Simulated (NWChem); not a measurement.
# GW calculation of AlHF (part 1 of 4)

AlHF, multiplicity 2, computed with G0W0 (HCTH/407)/CRENBL, UKS, core potentials CRENBL (NWChem 7.3.0).

The geometry comes from this level: PBE0-D4/def2-TZVP.

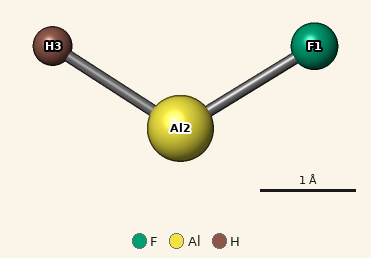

**Figure 1.** The structure as given in the input (ball-and-stick view, seen on its broad side; atoms are numbered from 1 in the order of the input). Sticks mark near contacts. Bond lengths as drawn: Al–F 1.66 Å and Al–H 1.61 Å.

## The input
```
start geom
memory stack 880 mb heap 220 mb global 1100 mb
geometry units angstroms noautoz
  F        0.907100       0.893200       0.585600
  Al      -0.432500       0.318000      -0.199500
  H       -0.485400      -1.276100      -0.399300
end
basis spherical bse
  * library CRENBL
end
ecp bse
  F library CRENBL
  Al library CRENBL
end
basis "ri basis" spherical bse
  * library def2-TZVP-RIFIT
end
dft
  xc hcth407
  mult 2
  grid fine
  convergence energy 1e-07
  direct
  maxiter 150
end
gw
  method cdgw
  states alpha occ 2 vir 3
  states beta occ 2 vir 3
end
task dft gw
```

Machine: 1 thread of Intel Xeon (Granite Rapids), 64 GiB of memory available, shared host.

Command:
```bash
nwchem geom.nw > geom.out
```

## The program's output
```
Northwest Computational Chemistry Package (NWChem) 7.3.0
             --------------------------------------------------------

           Job information
           ---------------

    nwchem branch   = 7.3.0
    use scalapack   = T
    input           = geom.nw
    prefix          = geom.
    data base       = ./geom.db
    status          = startup
    nproc           =        1

           Memory information
           ------------------

    heap     =     28835834 doubles =      220.0 Mbytes
    stack    =    115343359 doubles =      880.0 Mbytes
    global   =    144179200 doubles =     1100.0 Mbytes (distinct from heap & stack)
    total    =    288358393 doubles =     2200.0 Mbytes
    verify   = yes
    hardfail = no

           Directory information
           ---------------------

  0 permanent = .
  0 scratch   = .

                                NWChem Input Module
                                -------------------

 Scaling coordinates for geometry "geometry" by  1.889725989
 (inverse scale =  0.529177249)

 CS  symmetry detected

                             Geometry "geometry" -> ""
                             -------------------------

 Output coordinates in angstroms (scale by  1.889725989 to convert to a.u.)

  No.       Tag          Charge          X              Y              Z
 ---- ---------------- ---------- -------------- -------------- --------------
    1 F                    9.0000    -0.00392632     1.03985968     0.00000000
    2 Al                  13.0000     0.10278387    -0.61252591     0.00000000
    3 H                    1.0000    -1.30085349    -1.39590030     0.00000000

      Atomic Mass
      -----------

      F                 18.998400
      Al                26.981540
      H                  1.007825

 Effective nuclear repulsion energy (a.u.)      43.3969496370

            Nuclear Dipole moment (a.u.)
            ----------------------------
        X                 Y               Z
 ---------------- ---------------- ----------------
     0.0000000000     0.0000000000     0.0000000000

      Symmetry information
      --------------------

 Group name             Cs
 Group number              2
 Group order               2
 No. of unique centers     3

      Symmetry unique atoms

     1    2    3

            XYZ format geometry
            -------------------
     3
 geometry
 F                    -0.00392632     1.03985968     0.00000000
 Al                    0.10278387    -0.61252591     0.00000000
 H                    -1.30085349    -1.39590030     0.00000000

 ==============================================================================
                                internuclear distances
 ------------------------------------------------------------------------------
       center one      |      center two      | atomic units |  angstroms
 ------------------------------------------------------------------------------
    2 Al               |   1 F                |     3.12906  |     1.65583
    3 H                |   2 Al               |     3.03763  |     1.60744
 ------------------------------------------------------------------------------
                         number of included internuclear distances:          2
 ==============================================================================

 ==============================================================================
                                 internuclear angles
 ------------------------------------------------------------------------------
        center 1       |       center 2       |       center 3       |  degrees
 ------------------------------------------------------------------------------
    1 F                |   2 Al               |   3 H                |   115.47
 ------------------------------------------------------------------------------
                            number of included internuclear angles:          1
 ==============================================================================

 Summary of "ao basis" -> "" (spherical)
 ------------------------------------------------------------------------------
       Tag                 Description            Shells   Functions and Types
 ---------------- ------------------------------  ------  ---------------------
 *                           CRENBL                   on all atoms

                 ECP       "ecp basis" -> "" (cartesian)
                -----
  [basis functions not shown]

 Summary of "ri basis" -> "" (spherical)
 ------------------------------------------------------------------------------
       Tag                 Description            Shells   Functions and Types
 ---------------- ------------------------------  ------  ---------------------
 *                      def2-TZVP-RIFIT               on all atoms

                                 NWChem GW Module
                                 ----------------

                                 NWChem DFT Module
                                 -----------------

                      Basis "ao basis" -> "ao basis" (spherical)
                      -----
  [basis functions not shown]

 Summary of "ao basis" -> "ao basis" (spherical)
 ------------------------------------------------------------------------------
       Tag                 Description            Shells   Functions and Types
 ---------------- ------------------------------  ------  ---------------------
 F                           CRENBL                  8       16   4s4p
 Al                          CRENBL                  8       16   4s4p
 H                           CRENBL                  4        4   4s

 Summary of "ao basis" -> "ao basis" (spherical)
 ------------------------------------------------------------------------------
       Tag                 Description            Shells   Functions and Types
 ---------------- ------------------------------  ------  ---------------------
 F                           CRENBL                  8       16   4s4p
 Al                          CRENBL                  8       16   4s4p
 H                           CRENBL                  4        4   4s

      Symmetry analysis of basis
      --------------------------

        a'         28
        a"          8

  Caching 1-el integrals

            General Information
            -------------------
          SCF calculation type: DFT
          Wavefunction type:  spin polarized.
          No. of atoms     :     3
          No. of electrons :    11
           Alpha electrons :     6
            Beta electrons :     5
          Charge           :     0
          Spin multiplicity:     2
          Use of symmetry is: on ; symmetry adaption is: on
          Maximum number of iterations: 150
          This is a Direct SCF calculation.
          AO basis - number of functions:    36
                     number of shells:    20
          Convergence on energy requested:  1.00D-07
          Convergence on density requested:  1.00D-05
          Convergence on gradient requested:  5.00D-04

              XC Information
              --------------
                      HCTH407 Method XC Functional
                      HCTH407  Exchange Functional  1.000
                   HCTH407  Correlation Functional  1.000

             Grid Information
             ----------------
          Grid used for XC integration:  fine
          Radial quadrature: Mura-Knowles
          Angular quadrature: Lebedev.
          Tag              B.-S. Rad. Rad. Pts. Rad. Cut. Ang. Pts.
          ---              ---------- --------- --------- ---------
          F                   0.50       70           8.0       590
          Al                  1.25      123           8.0       770
          H                   0.35       60           8.0       590
          Grid pruning is: on
          Number of quadrature shells:   253
          Spatial weights used:  Erf1

          Convergence Information
          -----------------------
          Convergence aids based upon iterative change in
          total energy or number of iterations.
          Levelshifting, if invoked, occurs when the
          HOMO/LUMO gap drops below (HL_TOL):  1.00D-02
          DIIS, if invoked, will attempt to extrapolate
          using up to (NFOCK): 10 stored Fock matrices.

                    Damping( 0%)  Levelshifting(0.5)       DIIS
                  --------------- ------------------- ---------------
          dE  on:    start            ASAP                start
          dE off:    2 iters        150 iters           150 iters

      Screening Tolerance Information
      -------------------------------
          Density screening/tol_rho:  1.00D-10
          AO Gaussian exp screening on grid/accAOfunc:  16
          CD Gaussian exp screening on grid/accCDfunc:  20
          XC Gaussian exp screening on grid/accXCfunc:  20
          Schwarz screening/accCoul:  1.00D-08

      Superposition of Atomic Density Guess
      -------------------------------------

 Sum of atomic energies:         -28.04552464

      Non-variational initial energy
      ------------------------------

 Total energy =     -26.010656
 1-e energy   =     -61.476148
 2-e energy   =      26.424249
 HOMO         =      -0.132867
 LUMO         =       0.006884

   Symmetry analysis of molecular orbitals - initial alpha
   -------------------------------------------------------

  Numbering of irreducible representations:

     1 a'          2 a"

  Orbital symmetries:

     1 a'          2 a'          3 a'          4 a"          5 a'
     6 a'          7 a"          8 a'          9 a'         10 a'
    11 a'         12 a"         13 a'         14 a'         15 a'
    16 a"

   Symmetry analysis of molecular orbitals - initial beta
   ------------------------------------------------------

  Numbering of irreducible representations:

     1 a'          2 a"

  Orbital symmetries:

     1 a'          2 a'          3 a'          4 a"          5 a'
     6 a'          7 a"          8 a'          9 a'         10 a'
    11 a'         12 a"         13 a'         14 a'         15 a'
    16 a"

   Time after variat. SCF:      0.0
   Time prior to 1st pass:      0.0

 Grid_pts file          = ./geom.gridpts.0
 Record size in doubles =  12289        No. of grid_pts per rec  =   3070
 Max. records in memory =     71        Max. recs in file   = *********

           Memory utilization after 1st SCF pass:
           Heap Space remaining (MW):        0.00                  46
          Stack Space remaining (MW):      115.34           115342900

   convergence    iter        energy       DeltaE   RMS-Dens  Diis-err    time
 ---------------- ----- ----------------- --------- --------- ---------  ------
 d= 0,ls=0.0,diis     1    -26.9158978950 -3.60D+01  2.48D-02  9.78D-02     0.2
                                                     2.32D-02  9.05D-02
 d= 0,ls=0.0,diis     2    -26.0934438996  8.22D-01  1.54D-02  2.13D+00     0.3
                                                     1.81D-02  2.13D+00
 d= 0,ls=0.0,diis     3    -26.9768858197 -8.83D-01  1.17D-03  6.67D-03     0.4
                                                     1.54D-03  7.20D-03
 d= 0,ls=0.0,diis     4    -26.9797933346 -2.91D-03  3.77D-04  6.92D-05     0.5
                                                     4.08D-04  1.05D-04
 d= 0,ls=0.0,diis     5    -26.9798705033 -7.72D-05  8.70D-05  7.13D-06     0.6
                                                     7.56D-05  5.26D-06
  Resetting Diis
 d= 0,ls=0.0,diis     6    -26.9798744303 -3.93D-06  3.89D-05  1.99D-07     0.8
                                                     4.11D-05  2.26D-07
 d= 0,ls=0.0,diis     7    -26.9798747031 -2.73D-07  8.90D-06  2.16D-08     0.9
                                                     2.69D-05  9.11D-08
 d= 0,ls=0.0,diis     8    -26.9798746330  7.01D-08  6.23D-06  2.86D-07     1.0
                                                     9.39D-06  2.96D-07

         Total DFT energy =      -26.979874633045
      One electron energy =      -62.691907411372
           Coulomb energy =       32.636584243797
    Exchange-Corr. energy =       -5.965794045633
 Nuclear repulsion energy =        9.041242580163

 Numeric. integr. density =       11.000000095500

     Total iterative time =      1.0s

                  Occupations of the irreducible representations
                  ----------------------------------------------

                     irrep           alpha         beta
                     --------     --------     --------
                     a'                5.0          4.0
                     a"                1.0          1.0

                    DFT Final Alpha Molecular Orbital Analysis
                    ------------------------------------------

 Vector    1  Occ=1.000000D+00  E=-1.050542D+00  Symmetry=a'
              MO Center=  3.3D-03,  9.3D-01,  1.9D-20, r^2= 3.7D-01
   Bfn.  Coefficient  Atom+Function         Bfn.  Coefficient  Atom+Function
  ----- ------------  ---------------      ----- ------------  ---------------
     2      0.502780  1 F  s                  4      0.304315  1 F  s
     3      0.262589  1 F  s                  1     -0.125335  1 F  s
    12     -0.077966  1 F  py                15     -0.063615  1 F  py
    19      0.055751  2 Al s                  9     -0.037807  1 F  py
    18     -0.025777  2 Al s                 28      0.025024  2 Al py

 Vector    2  Occ=1.000000D+00  E=-4.130870D-01  Symmetry=a'
              MO Center= -1.4D-01,  3.7D-01,  1.5D-14, r^2= 1.9D+00
   Bfn.  Coefficient  Atom+Function         Bfn.  Coefficient  Atom+Function
  ----- ------------  ---------------      ----- ------------  ---------------
    19      0.537795  2 Al s                 12     -0.353869  1 F  py
    15     -0.248130  1 F  py                 9     -0.202934  1 F  py
     4     -0.169168  1 F  s                 18     -0.157475  2 Al s
     2     -0.146340  1 F  s                 35      0.134158  3 H  s
    36      0.076932  3 H  s                  6     -0.046505  1 F  py

 Vector    3  Occ=1.000000D+00  E=-3.550878D-01  Symmetry=a'
              MO Center= -3.0D-01,  3.7D-01,  6.6D-16, r^2= 1.9D+00
   Bfn.  Coefficient  Atom+Function         Bfn.  Coefficient  Atom+Function
  ----- ------------  ---------------      ----- ------------  ---------------
    11      0.370105  1 F  px                14      0.307972  1 F  px
     8      0.217288  1 F  px                27      0.182243  2 Al px
    35     -0.174217  3 H  s                 12     -0.135356  1 F  py
    28      0.126253  2 Al py                19     -0.114975  2 Al s
    15     -0.111543  1 F  py                20     -0.085618  2 Al s

 Vector    4  Occ=1.000000D+00  E=-3.502161D-01  Symmetry=a"
              MO Center=  1.3D-03,  9.6D-01, -2.3D-14, r^2= 6.7D-01
   Bfn.  Coefficient  Atom+Function         Bfn.  Coefficient  Atom+Function
  ----- ------------  ---------------      ----- ------------  ---------------
    13      0.459803  1 F  pz                16      0.403003  1 F  pz
    10      0.273427  1 F  pz                29      0.135219  2 Al pz
     7      0.061457  1 F  pz                32      0.060417  2 Al pz

 Vector    5  Occ=1.000000D+00  E=-3.339634D-01  Symmetry=a'
              MO Center= -2.5D-01, -9.9D-03,  3.5D-14, r^2= 2.6D+00
   Bfn.  Coefficient  Atom+Function         Bfn.  Coefficient  Atom+Function
  ----- ------------  ---------------      ----- ------------  ---------------
    19      0.289565  2 Al s                 11      0.266441  1 F  px
    12      0.242645  1 F  py                14      0.239227  1 F  px
    35      0.222485  3 H  s                 15      0.212565  1 F  py
    36      0.201106  3 H  s                 28     -0.165898  2 Al py
     8      0.158745  1 F  px                 9      0.142336  1 F  py

 Vector    6  Occ=1.000000D+00  E=-1.958577D-01  Symmetry=a'
              MO Center=  3.4D-01, -8.4D-01, -1.1D-13, r^2= 2.8D+00
   Bfn.  Coefficient  Atom+Function         Bfn.  Coefficient  Atom+Function
  ----- ------------  ---------------      ----- ------------  ---------------
    19      0.520700  2 Al s                 20      0.416918  2 Al s
    27      0.365866  2 Al px                36     -0.355723  3 H  s
    35     -0.222975  3 H  s                 14     -0.158910  1 F  px
    30      0.154534  2 Al px                18     -0.142290  2 Al s
    11     -0.126227  1 F  px                 4     -0.110469  1 F  s

 Vector    7  Occ=0.000000D+00  E=-9.747504D-02  Symmetry=a"
              MO Center=  1.0D-01, -6.0D-01,  4.7D-14, r^2= 3.6D+00
   Bfn.  Coefficient  Atom+Function         Bfn.  Coefficient  Atom+Function
  ----- ------------  ---------------      ----- ------------  ---------------
    32      0.565870  2 Al pz                29      0.561849  2 Al pz
    16     -0.201833  1 F  pz                13     -0.142948  1 F  pz
    10     -0.093033  1 F  pz
```

Time and hardware: the NWChem run behind this (3 atoms in its input) took 2 s (wall time) on one thread of Intel Xeon 6975P-C (Granite Rapids). The machine was shared with other jobs, which can slow a run.
